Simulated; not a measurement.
## NaH/NaF: band offsets and transmission through a thin layer

Aim: the band alignment of NaH/NaF and what a thin layer of the second crystal passes. The lead is NaH rock salt(001) and the layer set into it NaF rock salt(001), on a common net of side 3.422 Å (+0.0 % and +3.0 % against typed lattice constants near PBE's). Layer spacings come from each crystal relaxed along the normal on that net, and the joins take the mean spacing. The first steps treat the bulk crystals alone. PBEsol has lattice constants of its own, so the true strain differs.

Main program and level: unnamed code; PBEsol DFT, plane waves, PAW files, in the first sound run; inputs show where later runs differ.

### Step 1. Set-up

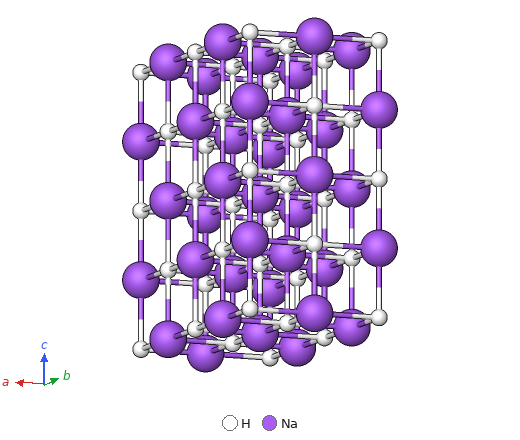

The starting structure, seen from a free direction (hydrogen white, sodium purple). 1×2×2 cells are drawn. This picture shows the conventional cell, with its axes. Some periodic images of atoms are drawn too.

As a file:

```cif
data_structure
_symmetry_space_group_name_H-M 'Fm-3m'
_symmetry_Int_Tables_number 225
_cell_length_a 4.8398
_cell_length_b 4.8398
_cell_length_c 4.8398
_cell_angle_alpha 90.000
_cell_angle_beta 90.000
_cell_angle_gamma 90.000
_cell_volume 113.36
loop_
_atom_site_label
_atom_site_type_symbol
_atom_site_symmetry_multiplicity
_atom_site_Wyckoff_symbol
_atom_site_fract_x
_atom_site_fract_y
_atom_site_fract_z
_atom_site_occupancy
H1 H 4 a 0.00000 0.00000 0.00000 1
Na1 Na 4 b 0.00000 0.50000 0.00000 1
```

### Step 2. Relaxing along the normal, strain -0.0001, crystal NaH rock salt(001)

The crystal is held to the common net and relaxed along the normal.

input.yaml

```yaml
crystal:
  lattice:
    - [3.422, 0.0, 0.0]
    - [0.0, 3.422, 0.0]
    - [0.0, 0.0, 4.8403928327]
  atoms:
    - { symbol: H, position: [0.0, 0.0, 0.0] }
    - { symbol: Na, position: [0.5, 0.5, 0.0] }
    - { symbol: H, position: [0.5, 0.5, 0.5] }
    - { symbol: Na, position: [0.0, 0.0, 0.5] }
kpoints:
  mp_grid: { grid: [8, 8, 6] }
scf:
  occupations: { method: fixed }
  max_iter: 120
hamiltonian:
  xc: pbesol
output: {}
relax:
  f_tol: 0.01
  max_steps: 40
  cell: { fix: [a, b, angles] }
```

Launch:

```sh
> dft run input.yaml --threads 4 --pin off --max-ram 8192MiB --backend cpu --events-out ev --progress --plain --runs-dir out
```

Numbers of over 12 decimals in the logs are rounded to 6 here.

The program printed:

```text
Engine: dft, aarch64-unknown-linux-gnu
Pseudopotentials: kind: paw
Pseudopotential: H, paw, valence charge 1, recommended cutoff 420 eV (normal), H.paw
Pseudopotential: Na, paw, valence charge 9, recommended cutoff 420 eV (normal), Na.paw
Functional definition: PBEsol
  exchange = pbesol_x
  correlation = pbesol_c
Crystal: 4 atoms, lattice volume = 56.681 Å³
Basis set: ecut = 420 eV, 1093 PW (Γ), exchange–correlation on 48×48×72 points (8 copies of the dense FFT grid, shifted against one another)
Bands: 14, of which v1, the nominal top of the filled ones, is band 10 counted from 1 (9 counted from 0)
Symmetry: 32 space group operations
Space group: I4/mmm (ITA 139), of the structure as read, at distance tolerance 3.8e-5 Å
k-points: 60 of 384
Non-local potential: H, projectors of the file, l = 0: 2, l = 1: 1
Non-local potential: Na, projectors of the file, l = 0: 3, l = 1: 2, l = 2: 1
PAW form: soft (Blöchl's): semilocal exchange-correlation on the pseudo side does not see the compensation charge
PAW frozen core: Na, regenerated for the run's functional, and the local potential with it (the file was generated under x = pbe(κ = 0.804, μ = 0.219515), c = pbe(β = 0.066725))
PAW one-centre angular grid: H, 110 points (default); XC on 64 Gauss nodes
PAW one-centre angular grid: Na, 110 points (default); XC on 64 Gauss nodes
Initial density: superposition of atomic densities (neutral atoms: chi_scale 0, normalization atom), corrected by the library's trained network
Initial wavefunctions: pseudopotential atomic-orbital guess
Functional: x = pbesol(κ = 0.804, μ = 0.123457), c = pbesol(β = 0.046)
SCF iter   1: F=—  HF=-2983.826462 eV  |F-HF|=—  |Δ(HF+E_count)|=         —  Δρ=6.31e-3  dr2=1.94e-2  ethr=1.77e-3  ⟨swp⟩=3.7  Hψ=3386  notcnv=0  defer=93
preconditioner: auto → none  [insulator: Δε(μ)=3.461 eV  Ē_g=8.009 eV  n_scr=14 (ndim 8)  ℏωp=9.9 eV  f_vac=0.000  ε∞_Penn≈2.5]
SCF iter   2: F=—  HF=-2983.818256 eV  |F-HF|=—  |Δ(HF+E_count)|=   8.21e-3  Δρ=1.98e-3  dr2=2.02e-3  ethr=9.69e-5  ⟨swp⟩=1.7  Hψ=1390  notcnv=0  defer=92
SCF iter   3: F=—  HF=-2983.817607 eV  |F-HF|=—  |Δ(HF+E_count)|=   6.49e-4  Δρ=1.56e-4  dr2=1.06e-5  ethr=1.01e-5  ⟨swp⟩=2.0  Hψ=1078  notcnv=0  defer=118
SCF iter   4: F=—  HF=-2983.817557 eV  |F-HF|=—  |Δ(HF+E_count)|=   4.97e-5  Δρ=2.57e-5  dr2=1.69e-7  ethr=5.31e-8  ⟨swp⟩=2.0  Hψ=959  notcnv=0  defer=50
iter 5 did not close the SCF: its close was put off for the readings that it lacked (scf_convergence_deferred on its scf_iter line)
SCF iter   5: F=-2983.817558 eV  HF=-2983.817558 eV  |F-HF|=2.76e-8  |Δ(HF+E_count)|=   6.30e-7  Δρ=1.01e-5  dr2=4.90e-8  ethr=8.43e-10  ⟨swp⟩=2.0  Hψ=1320  notcnv=0  defer=54
SCF iter   6: F=-2983.817558 eV  HF=-2983.817558 eV  |F-HF|=4.18e-11  |Δ(HF+E_count)|=   1.73e-8  Δρ=6.10e-7  dr2=6.70e-11  ethr=2.45e-10  ⟨swp⟩=2.0  Hψ=2993  notcnv=0
SCF 1 converged in 6 iterations: F = -2983.817558 eV  dr2 = 6.70e-11
  greatest PAW one-centre occupation: 0.999 electrons in one spin orbital (limit 2), on the Na atom at site 3 (counted from 0), in its partial waves of l = 0
relax step   1: F+E_penalty+E_count = -2983.81755764 eV  Δ(F+E_penalty+E_count) = +0.000e0 eV  max|allowed force component| = 6.771e-29 eV/Å  Δτ_max = 0.0000 Å  P = -0.679 GPa  Ω = 56.681 Å³  fix = [a, b, alpha, beta, gamma]  reactions: a -0.677, b -0.677 GPa  (6 SCF iters, dr2 threshold 1.00e-7 eV, accepted)
Crystal: 4 atoms, lattice volume = 56.123 Å³
Basis set: ecut = 420 eV, 1069 PW (Γ), exchange–correlation on 48×48×72 points (8 copies of the dense FFT grid, shifted against one another)
Initial density: handed on by an earlier stage of this run
Initial wavefunctions: those handed on with the density
iter 1 solved again at ethr=1.11e-6 eV; its pass at ethr=3.10e-3 eV (dr2=2.23e-4 eV) is discarded
SCF iter   1: F=—  HF=-2983.819488 eV  |F-HF|=—  |Δ(HF+E_count)|=         —  Δρ=5.87e-4  dr2=2.21e-4  ethr=1.11e-6  ⟨swp⟩=2.0  Hψ=4641  notcnv=0  defer=112
preconditioner: auto → none  [insulator: Δε(μ)=3.582 eV  Ē_g=8.116 eV  n_scr=14 (ndim 8)  ℏωp=9.9 eV  f_vac=0.000  ε∞_Penn≈2.5]
SCF iter   2: F=—  HF=-2983.819393 eV  |F-HF|=—  |Δ(HF+E_count)|=   9.54e-5  Δρ=1.60e-4  dr2=1.80e-5  ethr=1.11e-6  ⟨swp⟩=2.0  Hψ=950  notcnv=0  defer=112
SCF iter   3: F=—  HF=-2983.819391 eV  |F-HF|=—  |Δ(HF+E_count)|=   2.34e-6  Δρ=3.71e-5  dr2=6.40e-7  ethr=9.01e-8  ⟨swp⟩=2.0  Hψ=954  notcnv=0  defer=113
SCF iter   4: F=-2983.819391 eV  HF=-2983.819391 eV  |F-HF|=2.57e-9  |Δ(HF+E_count)|=   2.04e-7  Δρ=9.30e-6  dr2=3.08e-8  ethr=2.00e-9  ⟨swp⟩=3.8  Hψ=2362  notcnv=0
SCF 2 converged in 4 iterations: F = -2983.819391 eV  dr2 = 3.08e-8
relax step   2: F+E_penalty+E_count = -2983.81939087 eV  Δ(F+E_penalty+E_count) = -1.833e-3 eV  max|allowed force component| = 1.395e-29 eV/Å  Δτ_max = 0.0000 Å  P = -0.457 GPa  Ω = 56.123 Å³  energy of the carried Pulay correction = +2.044e-4 eV  fix = [a, b, alpha, beta, gamma]  reactions: a -0.563, b -0.563 GPa  (4 SCF iters, dr2 threshold 4.00e-7 eV, accepted)
Crystal: 4 atoms, lattice volume = 55.810 Å³
Basis set: ecut = 420 eV, 1067 PW (Γ), exchange–correlation on 48×48×72 points (8 copies of the dense FFT grid, shifted against one another)
iter 1 solved again at ethr=3.65e-7 eV; its pass at ethr=3.10e-3 eV (dr2=7.31e-5 eV) is discarded
SCF iter   1: F=—  HF=-2983.819777 eV  |F-HF|=—  |Δ(HF+E_count)|=         —  Δρ=3.39e-4  dr2=7.44e-5  ethr=3.65e-7  ⟨swp⟩=2.0  Hψ=4537  notcnv=0  defer=112
preconditioner: auto → none  [insulator: Δε(μ)=3.585 eV  Ē_g=8.138 eV  n_scr=14 (ndim 8)  ℏωp=9.9 eV  f_vac=0.000  ε∞_Penn≈2.5]
SCF iter   2: F=—  HF=-2983.819731 eV  |F-HF|=—  |Δ(HF+E_count)|=   4.57e-5  Δρ=9.46e-5  dr2=6.23e-6  ethr=3.65e-7  ⟨swp⟩=2.0  Hψ=952  notcnv=0  defer=113
SCF iter   3: F=—  HF=-2983.819730 eV  |F-HF|=—  |Δ(HF+E_count)|=   8.01e-7  Δρ=2.34e-5  dr2=2.35e-7  ethr=3.11e-8  ⟨swp⟩=2.0  Hψ=952  notcnv=0  defer=113
SCF iter   4: F=-2983.819730 eV  HF=-2983.819730 eV  |F-HF|=4.14e-9  |Δ(HF+E_count)|=   5.70e-8  Δρ=7.08e-6  dr2=1.67e-8  ethr=7.53e-10  ⟨swp⟩=4.0  Hψ=2750  notcnv=0
SCF 3 converged in 4 iterations: F = -2983.819730 eV  dr2 = 1.67e-8
relax step   3: F+E_penalty+E_count = -2983.81973018 eV  Δ(F+E_penalty+E_count) = -3.393e-4 eV  max|allowed force component| = 4.912e-30 eV/Å  Δτ_max = 0.0000 Å  P = -0.324 GPa  Ω = 55.810 Å³  energy of the carried Pulay correction = +3.200e-4 eV  fix = [a, b, alpha, beta, gamma]  reactions: a -0.496, b -0.496 GPa  (4 SCF iters, dr2 threshold 1.51e-7 eV, accepted)
Basis set: ecut = 420 eV, 1067 PW (Γ), exchange–correlation on 48×48×64 points (8 copies of the dense FFT grid, shifted against one another)
Initial wavefunctions: pseudopotential atomic-orbital guess (no wavefunctions were taken with the density)
iter 1 solved again at ethr=3.01e-7 eV; its pass at ethr=3.10e-3 eV (dr2=6.03e-5 eV) is discarded
SCF iter   1: F=—  HF=-2983.819343 eV  |F-HF|=—  |Δ(HF+E_count)|=         —  Δρ=3.64e-5  dr2=1.13e-7  ethr=3.01e-7  ⟨swp⟩=3.0  Hψ=5482  notcnv=0  defer=96
preconditioner: auto → none  [insulator: Δε(μ)=3.578 eV  Ē_g=8.135 eV  n_scr=14 (ndim 8)  ℏωp=9.9 eV  f_vac=0.000  ε∞_Penn≈2.5]
SCF iter   2: F=—  HF=-2983.819423 eV  |F-HF|=—  |Δ(HF+E_count)|=   7.92e-5  Δρ=1.78e-5  dr2=1.94e-8  ethr=5.66e-10  ⟨swp⟩=2.0  Hψ=1440  notcnv=0  defer=78
SCF iter   3: F=—  HF=-2983.819423 eV  |F-HF|=—  |Δ(HF+E_count)|=   1.58e-7  Δρ=5.56e-6  dr2=1.82e-9  ethr=9.70e-11  ⟨swp⟩=2.0  Hψ=960  notcnv=0  defer=78
SCF iter   4: F=-2983.819423 eV  HF=-2983.819423 eV  |F-HF|=1.64e-11  |Δ(HF+E_count)|=   1.65e-8  Δρ=2.15e-7  dr2=1.49e-11  ethr=1.00e-12  ⟨swp⟩=3.0  Hψ=3231  notcnv=0
SCF 4 converged in 4 iterations: F = -2983.819423 eV  dr2 = 1.49e-11
relax step   4: F+E_penalty+E_count = -2983.81942270 eV  Δ(F+E_penalty+E_count) = +3.075e-4 eV  max|allowed force component| = 1.627e-30 eV/Å  Δτ_max = 0.0000 Å  P = -0.328 GPa  Ω = 55.810 Å³  fix = [a, b, alpha, beta, gamma]  reactions: a -0.498, b -0.498 GPa  stress off target by 1.21e-2 GPa on what of the cell is left free  SCF on the basis re-selected at this cell (its energy is not comparable with the rows above)  (4 SCF iters)
basis re-selected at this cell: Δ(F+E_penalty+E_count) = +3.075e-4 eV, ΔP = -0.003 GPa vs the last step (what re-selecting the basis moved, of the pressure what is left beyond the Pulay correction that the steps carried, after the strain that the cell walked since its last selection, with what the two solves' SCF thresholds leave and, on support functions, any second-order correction that the steps lacked; it is no measure of the basis error at this ecutwfc). The dense FFT grid was sized anew with the basis: this SCF ran on 24×24×32 points, the steps before it on 24×24×36, so part of this shift can come from that change (see relax.cell in the input reference). [rest of the remark cut]
SCF converged after 4 iterations
Free energy (F): -2983.819423 eV
Harris-Foulkes:  -2983.819423 eV  (|F-HF|=1.64e-11)
Internal energy: -2983.819423 eV  (E = F + TS)
E sigma→0 (E₀):  -2983.819423 eV
Fermi energy:    0.907512 eV
--- Per-component energies (eV) ---
  E_band       = -450.738171
  E_kinetic    = 267.582523
  E_local      = -2650.271432  (includes V_loc(G=0)·N_el)
  E_nonlocal   = 234.517729
  E_hartree    = 949.169241
  E_xc         = -94.332118
  E_vxc        = -122.163910  (∫ρ·V_xc dr)
  E_paw        = -507.584060  (= ΣΔE_a)
  E_vpaw       = -78.739857  (= ΣTr[D̂ρ^β])
  E_aug_tail   = -0.001643  (compensation charges beyond the density's cutoff)
  E_ewald      = -1183.009049
  E_core_change = 0.109388  (= ΣΔE_core)
  E_smearing   = -0.000000  (= −TS)
  E_closure    = -0.000000  (closes the sum)
  Σ components = -2983.819423   (vs F -2983.819423, Δ=0.00e0)
--- Forces (eV/Å), atoms counted from 1 ---
  atom   1  H     -0.00000000     0.00000000     0.00000000
  atom   2  Na    -0.00000000     0.00000000     0.00000000
  atom   3  H      0.00000000     0.00000000     0.00000000
  atom   4  Na    -0.00000000     0.00000000     0.00000000
  max |Σ_I F_I| component: 3.62e-30 eV/Å
--- Stress (GPa, compression-positive) ---
       -0.497940      -0.000000      -0.000000
       -0.000000      -0.497940       0.000000
       -0.000000       0.000000       0.012054
  P = ⅓ Tr σ = -0.3279 GPa (-3.279 kbar)
--- Relaxed structure (3 steps of the walk, 3 accepted, 1 SCFs on fresh bases) ---
  F+E_penalty+E_count = -2983.81942270 eV   max|allowed force component| = 1.627e-30 eV/Å   (the final SCF, on the basis selected at the relaxed cell)
  cell:  # Å, volume = 55.8103 Å³
    - [3.422, 0, 0]
    - [0, 3.422, 0]
    - [0, 0, 4.766003]
  atoms:
    - { symbol: H, position: [0, 0, 0] }
    - { symbol: Na, position: [0.5, 0.5, 0] }
    - { symbol: H, position: [0.5, 0.5, 0.500000] }
    - { symbol: Na, position: [0, 0, 0.500000] }
```

Elapsed: 1.6 s, on 4 threads of Arm Neoverse V2, shared host; peak memory 0.33 GiB.

The steps of the relaxation:

```
step  energy less that of the first step (eV)  largest force component (eV/Å)  pressure (GPa)  volume (Å³)
   1                                   0.0000                          0.0000           -0.68        56.68
   2                                  -0.0018                          0.0000           -0.46        56.12
   3                                  -0.0022                          0.0000           -0.32        55.81
  4*                                  -0.0019                          0.0000           -0.33        55.81
```

Relaxation steps marked * repeat the geometry before them on a plane-wave basis chosen anew for their cell, so energy and pressure can jump there.

Forces are held to the 32 operations that the run works with; a distortion that breaks them can't arise in this run.

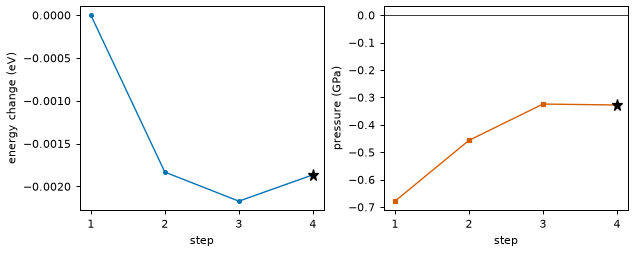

Energy and pressure along the relaxation. Stars mark steps on a basis chosen anew.

```
     cell as run  before  after  change
           a (Å)   3.422  3.422  +0.0 %
           b (Å)   3.422  3.422  +0.0 %
           c (Å)   4.840  4.766  -1.5 %
volume (Å³/atom)   14.17  13.95  -1.5 %
```

Final coordinates:

```xyz
4
Lattice="3.4220 0.0000 0.0000 0.0000 3.4220 0.0000 0.0000 0.0000 4.7660" Properties=species:S:1:pos:R:3 pbc="T T T"
H     0.0000    0.0000    0.0000
Na    1.7110    1.7110    0.0000
H     1.7110    1.7110    2.3830
Na    0.0000    0.0000    2.3830
```

This step gave:

```
free energy  : -2983.8194 eV
Fermi energy : 0.9075 eV
pressure     : -0.3279 GPa
```

### Step 3. The bulk crystal and its band edges, strain -0.0001, crystal NaH rock salt(001)

The band edges of this cell are searched, off the mesh as well.

input.yaml, as its differences from that of step 2:

```diff
@@ -4,3 +4,3 @@
     - [0.0, 3.422, 0.0]
-    - [0.0, 0.0, 4.8403928327]
+    - [0.0, 0.0, 4.7660025011]
   atoms:
@@ -12,2 +12,3 @@
   mp_grid: { grid: [8, 8, 6] }
+  band_path: { path: [VBM, CBM], npoints: 24 }
 scf:
@@ -17,6 +18,7 @@
   xc: pbesol
-output: {}
-relax:
-  f_tol: 0.01
-  max_steps: 40
-  cell: { fix: [a, b, angles] }
+output:
+  eigenvalues: true
+checkpoint:
+  write: NaH.run
+  compress: false
+  write_wavefunctions: false
```

The program printed:

```text
[...]
Crystal: 4 atoms, lattice volume = 55.810 Å³
Basis set: ecut = 420 eV, 1067 PW (Γ)
Bands: 14, of which v1, the nominal top of the filled ones, is band 10 counted from 1 (9 counted from 0)
Symmetry: 32 space group operations
[...]
k-points: 60 of 384
[...]
SCF iter   1: F=—  HF=-2983.828131 eV  |F-HF|=—  |Δ(HF+E_count)|=         —  Δρ=6.39e-3  dr2=1.95e-2  ethr=1.77e-3  ⟨swp⟩=3.7  Hψ=3381  notcnv=0  defer=93
[...]
SCF iter   6: F=-2983.819300 eV  HF=-2983.819300 eV  |F-HF|=2.64e-11  |Δ(HF+E_count)|=   2.36e-8  Δρ=7.14e-7  dr2=8.75e-11  ethr=3.04e-10  ⟨swp⟩=2.9  Hψ=3520  notcnv=0
SCF 1 converged in 6 iterations: F = -2983.819300 eV  dr2 = 8.75e-11
[...]
NSCF: frozen V_eff on 40 k-points
[...]
SCF converged after 6 iterations
Free energy (F): -2983.819300 eV
[...]
Internal energy: -2983.819300 eV  (E = F + TS)
E sigma→0 (E₀):  -2983.819300 eV
Fermi energy:    0.907432 eV
[...]
--- Band table (eV; the first three rows and the last of 60) ---
  k-point 0: bands = [... 6 lower, -21.0885, -21.0839, -2.8424, 0.7695, 5.4542, 10.6048, 11.3390, 11.3390]
  k-point 1: bands = [... 6 lower, -21.0908, -21.0907, -2.6766, 0.3552, 5.9384, 10.7867, 10.9283, 11.4835]
  k-point 2: bands = [... 6 lower, -21.0973, -21.0973, -2.1947, -0.5275, 7.0520, 9.7790, 11.3320, 11.9200]
  k-point 59: bands = [... 6 lower, -21.1210, -21.1210, 0.8880, 0.8880, 6.7022, 6.7022, 6.7022, 6.7022]
```

Run time: 1.3 s. Hardware: 4 threads; peak memory 0.31 GiB; 4.4 s of CPU time.

This step gave:

| Item | Value |
| --- | --- |
| free energy | -2983.8193 eV |
| Fermi energy | 0.9074 eV |
| gap on the k-mesh | 3.579 eV |
| gap on path | 3.576 eV, by band count; negative where bands overlap |
| edge places on path | 0, 0.9260 1/A along the path |

The electronic bands at the labelled points (eV, zero at the Fermi level (highest filled level under fixed occupations); v1 is the highest filled band, c1 the lowest empty one):

```
point     v2     v1    c1    c2     c3
  VBM  -2.55   0.00  5.76  5.93   7.68
  CBM  -0.91  -0.91  3.58  3.58  10.70
```

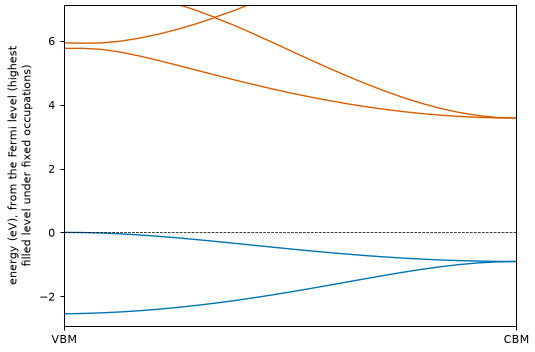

Electronic bands along the path; lines of filled and empty bands in two colours.

The searched edges give 3.58 eV, against 3.58 eV on the mesh.

(Part 1 of 5 ends here.)

[Logs are printed without paths, hosts, clocks, repeated set-up lines and the standing remarks that a program may print on its own settings, such as how far it seeks lower states.]

[Hosts, paths, dates, database ids (printed as entryN), source tags and the programs' standing remarks are cut or masked in the printed files.]
